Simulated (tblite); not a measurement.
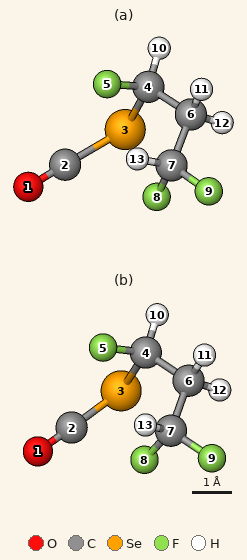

The structure of C4H4F3OSe (charge +1) before (top) and after (bottom) a relaxation, at one scale.

The picture is a ball-and-stick view, seen at a tilt.

Method: GFN2-xTB geometry optimisation, gas phase (tblite 0.8.0). 

Question: Summarise the run.

Answer: The energy falls by 75.1 kJ/mol in 75 geometry steps. The largest moves after the best rigid fit, 0.41 Å, are those of F8 and H13. Largest moves by element: F 0.41 Å, H 0.41 Å, O 0.26 Å, Se 0.25 Å, C 0.21 Å. Some distances before and after: Se3–F8 2.631 → 2.942 Å, Se3–C4 1.968 → 2.140 Å, C2–Se3 1.895 → 1.728 Å, C4–F5 1.388 → 1.332 Å. Bond angles that change, for instance: Se3–C4–H10 111.6° → 101.1°, F5–C4–C6 104.3° → 113.8°, H11–C6–H12 115.4° → 107.7°. The run took 1.2 s on 1 thread of Intel(R) Xeon(R) Processor @ 2.70GHz, on a shared host.
